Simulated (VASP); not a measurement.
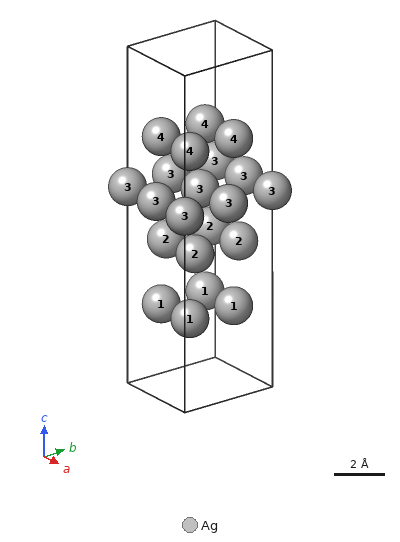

Fig. 1: The structure as given in the input (spheres-only view of the 2 × 2 repeat of the cell, with the vacuum cut short, seen slightly off an axis; atoms are numbered from 1 in the order of the input).

Workfunction calculation of Ag (part 1 of 2)

The run: workfunction calculation of Ag (slab, 4 atoms in the cell). Method and program: Kohn-Sham DFT of a periodic cell, r2SCAN with rVV10, VASP PAW PBE potentials, recommended, no spin polarisation (VASP 6.6.1).

The run did not end well. It belongs to a series of runs on one base structure; here: ladder = r2scan-rvv10.

**INCAR**
```
SYSTEM = Ag
PREC = Accurate
ENCUT = 520
EDIFF = 1E-7
ISMEAR = 1
SIGMA = 0.1
LREAL = .False.
LASPH = .True.
NELM = 60
ALGO = Normal
ISIF = 2
LWAVE = .False.
LCHARG = .True.
LDIPOL = .True.
IDIPOL = 3
DIPOL = 0.5 0.5 0.500
METAGGA = R2SCAN
LMIXTAU = .True.
LUSE_VDW = .True.
IVDW_NL = 2
BPARAM = 11.95
CPARAM = 0.0093
LVHAR = .True.
LVACPOTAV = .True.
KPAR = 2
```

**KPOINTS**
```
regular mesh
0
Gamma
  15 15 1
  0 0 0
```

**POSCAR**
```
Ag                                      
1.0
    2.9393625700      0.0000000000      0.0000000000
   -1.4696812800      2.5455626200      0.0000000000
    0.0000000000      0.0000000000     30.0862216700
  Ag            
     4
Direct
     0.6666669999999968    0.3333330000000032    0.3852540288060817
     0.3333330000000032    0.6666669999999968    0.4615803776134560
     0.0000000000000000    0.0000000000000000    0.5384196223865440
     0.6666669999999968    0.3333330000000032    0.6147459711939182
```

Run on 2 threads of Intel Xeon @ 2.50GHz (Skylake/Cascade Lake), 64 GiB of memory available, shared host.

Launched with:
```bash
cat potpaw_PBE.64/Ag/POTCAR > POTCAR
mpirun -np 2 vasp_std > vasp.out
```

**OSZICAR**
```
N       E                     dE             d eps       ncg     rms          rms(c)
DAV:   1     0.200393761751E+03    0.20039E+03   -0.19611E+04  1404   0.141E+03
DAV:   2    -0.865873202068E+02   -0.28698E+03   -0.27905E+03  1754   0.296E+02
DAV:   3    -0.966650060749E+02   -0.10078E+02   -0.96941E+01  1538   0.583E+01
DAV:   4    -0.970210226377E+02   -0.35602E+00   -0.24009E+00  1718   0.744E+00
DAV:   5    -0.970402956532E+02   -0.19273E-01   -0.18844E-01  1660   0.119E+00    0.108E+01
DAV:   6    -0.907925149873E+02    0.62478E+01   -0.13191E+01  1474   0.338E+01    0.743E+00
DAV:   7    -0.904874954913E+02    0.30502E+00   -0.33012E-01  1444   0.553E+00    0.403E+00
DAV:   8    -0.882208925611E+02    0.22666E+01   -0.25858E-01  1470   0.565E+00    0.163E+00
DAV:   9    -0.876226586822E+02    0.59823E+00   -0.11665E-02  1494   0.113E+00    0.962E-01
DAV:  10    -0.861503089140E+02    0.14723E+01   -0.39928E-02  1436   0.227E+00    0.120E-01
DAV:  11    -0.854326170742E+02    0.71769E+00   -0.11889E-02  1468   0.124E+00    0.191E-01
DAV:  12    -0.850175305880E+02    0.41509E+00   -0.47985E-03  1462   0.812E-01    0.168E-01
DAV:  13    -0.837307191846E+02    0.12868E+01   -0.68976E-02  1408   0.310E+00    0.224E-01
DAV:  14    -0.836684730234E+02    0.62246E-01   -0.87290E-04  1494   0.346E-01    0.156E-01
DAV:  15    -0.832421260220E+02    0.42635E+00   -0.25841E-02  1410   0.183E+00    0.163E-01
DAV:  16    -0.828534387861E+02    0.38869E+00   -0.55366E-02  1418   0.250E+00    0.993E-02
DAV:  17    -0.827387472388E+02    0.11469E+00   -0.14853E-02  1436   0.126E+00    0.848E-02
DAV:  18    -0.827772090767E+02   -0.38462E-01   -0.33146E-03  1412   0.594E-01    0.974E-02
DAV:  19    -0.827588897984E+02    0.18319E-01   -0.88535E-04  1458   0.307E-01    0.853E-02
DAV:  20    -0.830245901904E+02   -0.26570E+00   -0.18906E-01  1404   0.389E+00    0.749E-01
DAV:  21    -0.830240628064E+02    0.52738E-03   -0.23531E-03  1540   0.304E-01    0.750E-01
DAV:  22    -0.829889554752E+02    0.35107E-01   -0.55060E-03  1440   0.608E-01    0.643E-01
DAV:  23    -0.829586477738E+02    0.30308E-01   -0.72948E-03  1414   0.700E-01    0.542E-01
DAV:  24    -0.829647995496E+02   -0.61518E-02   -0.28468E-04  1444   0.140E-01    0.555E-01
DAV:  25    -0.829695259411E+02   -0.47264E-02   -0.38020E-05  1474   0.521E-02    0.564E-01
DAV:  26    -0.829983916646E+02   -0.28866E-01   -0.29983E-03  1406   0.461E-01    0.649E-01
DAV:  27    -0.829960028511E+02    0.23888E-02   -0.11934E-04  1514   0.858E-02    0.669E-01
DAV:  28    -0.830052654910E+02   -0.92626E-02   -0.26748E-03  1404   0.478E-01    0.685E-01
DAV:  29    -0.830084072837E+02   -0.31418E-02   -0.27747E-04  1468   0.140E-01    0.673E-01
DAV:  30    -0.830227923623E+02   -0.14385E-01   -0.60577E-03  1414   0.656E-01    0.738E-01
DAV:  31    -0.830179356736E+02    0.48567E-02   -0.24302E-04  1486   0.125E-01    0.712E-01
DAV:  32    -0.830176851253E+02    0.25055E-03   -0.31047E-06  1522   0.139E-02    0.710E-01
DAV:  33    -0.830175004990E+02    0.18463E-03   -0.57179E-07  1482   0.671E-03    0.710E-01
DAV:  34    -0.830275918452E+02   -0.10091E-01   -0.56971E-03  1404   0.670E-01    0.778E-01
DAV:  35    -0.830271936879E+02    0.39816E-03   -0.74682E-05  1460   0.558E-02    0.780E-01
DAV:  36    -0.830273779489E+02   -0.18426E-03   -0.81453E-06  1484   0.252E-02    0.780E-01
DAV:  37    -0.830181431630E+02    0.92348E-02   -0.32727E-03  1412   0.495E-01    0.737E-01
DAV:  38    -0.830314567110E+02   -0.13314E-01   -0.72093E-03  1412   0.740E-01    0.822E-01
DAV:  39    -0.830313964743E+02    0.60237E-04   -0.83584E-05  1438   0.594E-02    0.826E-01
DAV:  40    -0.830313734635E+02    0.23011E-04   -0.65610E-05  1442   0.705E-02    0.833E-01
DAV:  41    -0.830304197168E+02    0.95375E-03   -0.52921E-05  1412   0.634E-02    0.832E-01
DAV:  42    -0.830305917355E+02   -0.17202E-03   -0.12217E-05  1404   0.336E-02    0.831E-01
DAV:  43    -0.830302587357E+02    0.33300E-03   -0.80603E-05  1404   0.805E-02    0.818E-01
DAV:  44    -0.830301598046E+02    0.98931E-04   -0.23834E-05  1442   0.379E-02    0.789E-01
DAV:  45    -0.830279422786E+02    0.22175E-02   -0.13531E-04  1416   0.935E-02    0.740E-01
DAV:  46    -0.830286617080E+02   -0.71943E-03   -0.39438E-05  1404   0.636E-02    0.721E-01
DAV:  47    -0.830282042262E+02    0.45748E-03   -0.52042E-05  1408   0.687E-02    0.711E-01
DAV:  48    -0.830306330715E+02   -0.24288E-02   -0.23180E-04  1404   0.136E-01    0.725E-01
DAV:  49    -0.830299039667E+02    0.72910E-03   -0.46815E-05  1412   0.537E-02    0.735E-01
DAV:  50    -0.830310270279E+02   -0.11231E-02   -0.87260E-05  1412   0.850E-02    0.746E-01
DAV:  51    -0.830288973022E+02    0.21297E-02   -0.82846E-04  1404   0.277E-01    0.770E-01
DAV:  52    -0.830279304110E+02    0.96689E-03   -0.11878E-04  1404   0.986E-02    0.754E-01
DAV:  53    -0.830278165542E+02    0.11386E-03   -0.50761E-04  1404   0.215E-01    0.748E-01
DAV:  54    -0.830258827613E+02    0.19338E-02   -0.12434E-03  1404   0.341E-01    0.731E-01
DAV:  55    -0.830259901957E+02   -0.10743E-03   -0.15269E-05  1448   0.324E-02    0.729E-01
DAV:  56    -0.829170261849E+02    0.10896E+00   -0.11098E-01  1416   0.254E+00    0.276E-01
DAV:  57    -0.829135582849E+02    0.34679E-02   -0.20398E-03  1454   0.268E-01    0.239E-01
DAV:  58    -0.829167174877E+02   -0.31592E-02   -0.27118E-04  1520   0.162E-01    0.221E-01
DAV:  59    -0.829694578618E+02   -0.52740E-01   -0.16387E-02  1404   0.117E+00    0.284E-01
DAV:  60    -0.829882350005E+02   -0.18777E-01   -0.28519E-03  1450   0.471E-01
   1 F= -.82988235E+02 E0= -.82987795E+02  d E =-.131970E-02
```

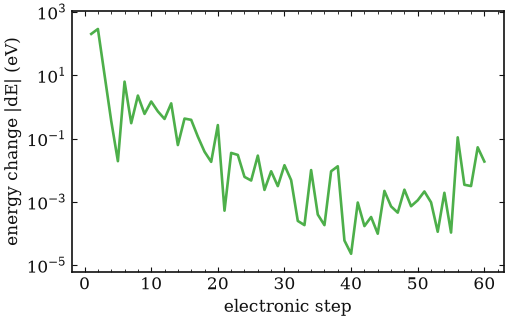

Fig. 2: Convergence of the self-consistent field: energy change |dE| against the electronic step. It takes 60 electronic steps. The density is held fixed in the first few steps, and dE rises again when its update begins.

**Parts of OUTCAR**
```
SYSTEM = Ag
   PREC = Accurate
   ENCUT = 520
   EDIFF = 1E-7
   ISMEAR = 1
   LREAL = .False.
   LASPH = .True.
   NELM = 60
   ISIF = 2
   METAGGA = R2SCAN
   IVDW_NL = 2
   BPARAM = 11.95

 ion  position               nearest neighbor table
   1  0.667  0.333  0.385-   2 2.86   2 2.86   2 2.86
   2  0.333  0.667  0.462-   1 2.86   1 2.86   1 2.86   3 2.87   3 2.87   3 2.87
   3  0.000  0.000  0.538-   4 2.86   4 2.86   4 2.86   2 2.87   2 2.87   2 2.87
   4  0.667  0.333  0.615-   3 2.86   3 2.86   3 2.86

  LATTYP: Found a hexagonal cell.
 ALAT       =     2.9393625700
 C/A-ratio  =    10.2356279477

  Lattice vectors:

 A1 = (   2.9393625700,   0.0000000000,   0.0000000000)
 A2 = (  -1.4696812800,   2.5455626200,   0.0000000000)
 A3 = (   0.0000000000,   0.0000000000,  30.0862216700)

Analysis of symmetry for initial positions (statically):
=====================================================================
 Subroutine PRICEL returns:
 Original cell was already a primitive cell.

 Routine SETGRP: Setting up the symmetry group for a
 hexagonal supercell.

 Subroutine GETGRP returns: Found 12 space group operations
 (whereof  6 operations were pure point group operations)
 out of a pool of 24 trial point group operations.

The static configuration has the point symmetry C_3v.
 The point group associated with its full space group is D_3d.

Analysis of symmetry for dynamics (positions and initial velocities):
=====================================================================
 Subroutine PRICEL returns:
 Original cell was already a primitive cell.

 Routine SETGRP: Setting up the symmetry group for a
 hexagonal supercell.

 Subroutine GETGRP returns: Found 12 space group operations
 (whereof  6 operations were pure point group operations)
 out of a pool of 24 trial point group operations.

The dynamic configuration has the point symmetry C_3v.
 The point group associated with its full space group is D_3d.

 Subroutine INISYM returns: Found 12 space group operations
 (whereof  6 operations are pure point group operations),
 and found     1 'primitive' translations

----------------------------------------------------------------------------------------

                                     Primitive cell

  volume of cell :     225.1151

  direct lattice vectors                    reciprocal lattice vectors
     2.939362570  0.000000000  0.000000000     0.340209816  0.196420231  0.000000000
    -1.469681280  2.545562620  0.000000000     0.000000000  0.392840464  0.000000000
     0.000000000  0.000000000 30.086221670     0.000000000  0.000000000  0.033237806

  length of vectors
     2.939362570  2.939362536 30.086221670     0.392840459  0.392840464  0.033237806

  position of ions in fractional coordinates (direct lattice)
     0.666667000  0.333333000  0.385254029
     0.333333000  0.666667000  0.461580378
     0.000000000  0.000000000  0.538419622
     0.666667000  0.333333000  0.614745971

  ion indices of the primitive-cell ions
   primitive index   ion index
                 1           1
                 2           2
                 3           3
                 4           4

----------------------------------------------------------------------------------------

 KPOINTS: regular mesh

Automatic generation of k-mesh.
 Grid dimensions read from file:
 generate k-points for:   15   15    1

 Generating k-lattice:

  Cartesian coordinates                     Fractional coordinates (reciprocal lattice)
     0.022680654  0.013094682  0.000000000     0.066666667  0.000000000  0.000000000
     0.000000000  0.026189364  0.000000000     0.000000000  0.066666667  0.000000000
     0.000000000  0.000000000  0.033237806     0.000000000  0.000000000  1.000000000

  Length of vectors
     0.026189364  0.026189364  0.033237806

  Shift w.r.t. Gamma in fractional coordinates (k-lattice)
     0.000000000  0.000000000  0.000000000

 Subroutine IBZKPT returns following result:
 ===========================================

 Found     27 irreducible k-points:

 Following reciprocal coordinates:
            Coordinates               Weight
  0.000000  0.000000  0.000000      1.000000
  0.066667 -0.000000  0.000000      6.000000
  0.133333 -0.000000  0.000000      6.000000
  0.200000 -0.000000  0.000000      6.000000
  0.266667 -0.000000  0.000000      6.000000
  0.333333  0.000000  0.000000      6.000000
  0.400000 -0.000000  0.000000      6.000000
  0.466667 -0.000000  0.000000      6.000000
  0.066667  0.066667  0.000000      6.000000
  0.133333  0.066667  0.000000     12.000000
  0.200000  0.066667  0.000000     12.000000
  0.266667  0.066667  0.000000     12.000000
  0.333333  0.066667  0.000000     12.000000
  0.400000  0.066667  0.000000     12.000000
  0.466667  0.066667  0.000000      6.000000
  0.133333  0.133333  0.000000      6.000000
  0.200000  0.133333  0.000000     12.000000
  0.266667  0.133333  0.000000     12.000000
  0.333333  0.133333  0.000000     12.000000
  0.400000  0.133333  0.000000     12.000000
  0.200000  0.200000  0.000000      6.000000
  0.266667  0.200000  0.000000     12.000000
  0.333333  0.200000  0.000000     12.000000
  0.400000  0.200000  0.000000      6.000000
 [... further k-points ...]
```

Time and hardware: the VASP run behind this lasted 33 min of wall time on 2 MPI ranks of Intel Xeon Platinum 8259CL (Skylake/Cascade Lake). The machine was shared with other jobs, which can slow a run.
